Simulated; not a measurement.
## Electronic structure of F2H2SSi in real space

The calculation's input:

```
crystal:
  periodic: [false, false, false]
  atoms:
    - { symbol: Si, position_ang: [-0.0725, 0.0868, 0.5295] }
    - { symbol: H, position_ang: [-0.1493, 0.2934, -1.333] }
    - { symbol: S, position_ang: [0.7916, -1.6697, 0.0742] }
    - { symbol: H, position_ang: [0.319, -0.5669, -1.2694] }
    - { symbol: F, position_ang: [-1.5165, 0.3936, 1.1095] }
    - { symbol: F, position_ang: [0.6276, 1.4628, 0.8891] }
basis:
  gaussian: { orbitals: def2-SVP }
hamiltonian:
  xc: b3lyp
relax:
  f_tol: 0.15
  max_steps: 25
  restrain:
    - { distance: [3, 1], at: 1.92, k: 30.0 }
    - { distance: [0, 1], at: 1.42, k: 30.0 }
    - { distance: [3, 2], at: 1.36, k: 30.0 }
output:
  orbitals: {}
```

Launched as:

```sh
dft run input.yaml --threads 2 --pin off --max-ram 3072MiB --backend cpu --events-out ev --progress --plain --runs-dir out
```

The fields are those of the run's last geometry, not of the input's.

Not at a stationary point (largest force 1.1 eV/Å).

The calculation used RKS B3LYP/def2-SVP.

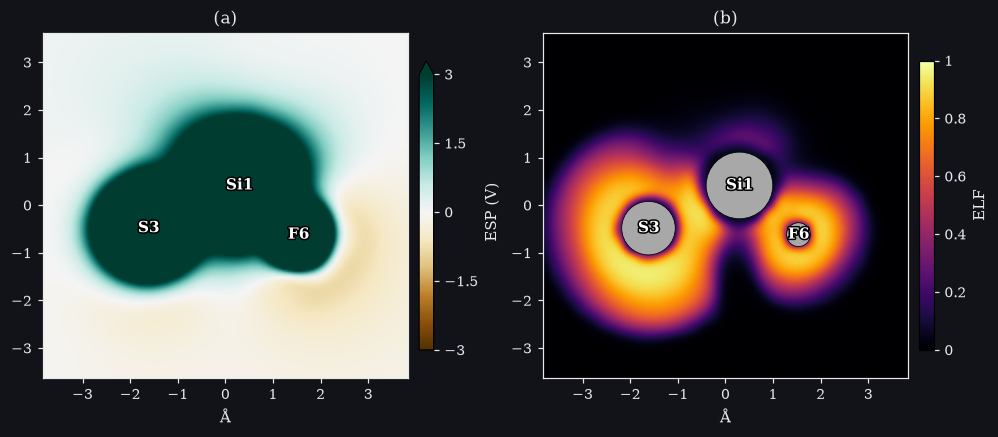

Figure 1. (a) molecular electrostatic potential; (b) electron localisation function on the plane of atoms S3, Si1 and F6. Grey discs cover the atomic cores in the ELF map.

**Describe what can be read from this map.**

The plane passes through Si, S and F nuclei. Si–F (1.61 Å): the ELF peaks at about 0.85 in the valence shell of F, 0.6 Å from its nucleus, and is about 0.50 at the midpoint. Si–S (2.11 Å): the ELF peaks at about 0.90 between the atoms, as expected for a shared electron pair. The ELF also peaks beside S3 and F6, away from the bonds: lone-pair regions. In this plane, outside the dense part of the molecule, the potential is most negative (−0.8 V) near F6.

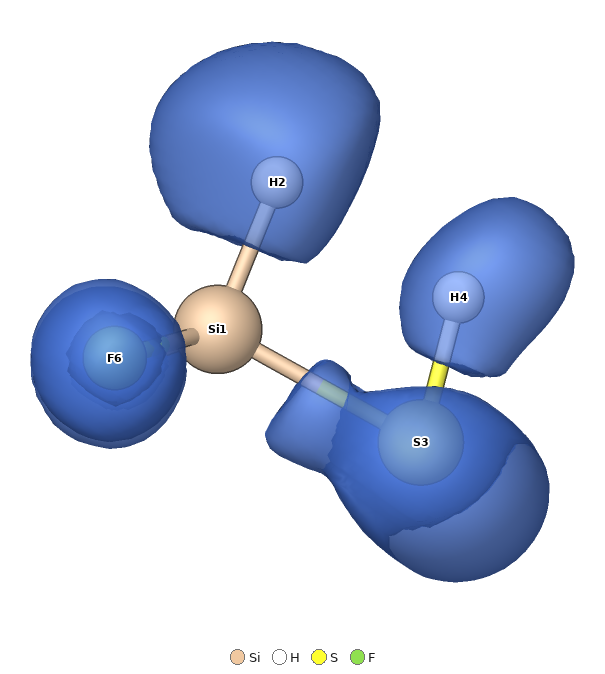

Figure 2. Isosurface of the electron localisation function at 0.8 (blue), seen from one side. Only the valence region is drawn (cores and ρ < 0.01 e/Å³ removed).

**Where are the electrons localised?**

The surface consists of two regions around hydrogen nuclei, one region on S in which the atom's valence shell and bonds are merged and two regions wrapped around F (its lone pairs, merged into a ring or cap).

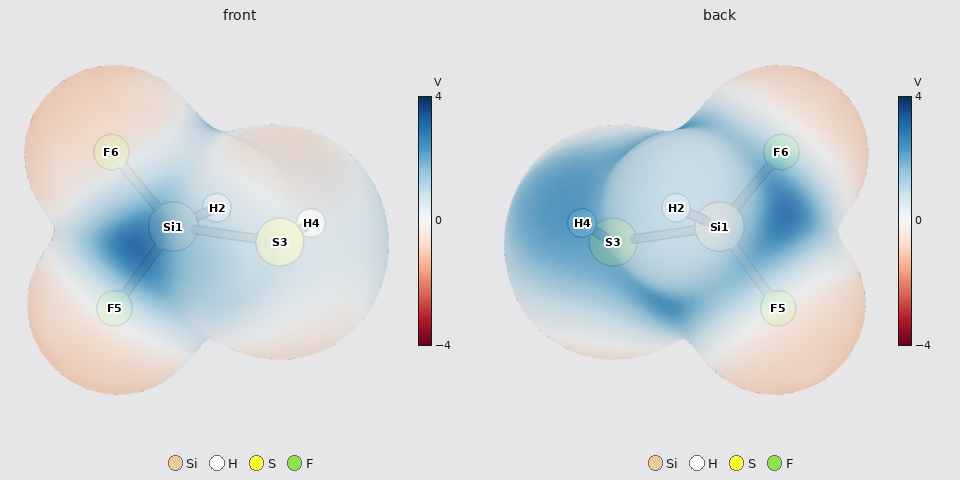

Figure 3. The electrostatic potential painted on the density surface at 0.004 e/bohr³, seen from the front and from behind; red is negative and blue positive.

**Which sites attract a positive test charge, and which a negative one?**

A positive charge is drawn to the negative regions and a negative charge to the positive ones. The most negative region (about −0.8 V) lies over F5 and F6, the most positive (about +2.9 V) over Si1.

Run time: the B3LYP/def2-SVP relaxation behind this (6 atoms in its input) took 3.8 s of wall time on 2 threads of AMD EPYC 9R45 (Zen 5), with a peak memory of 0.16 GiB. The host was shared, so the time is rough. The program was a development build.
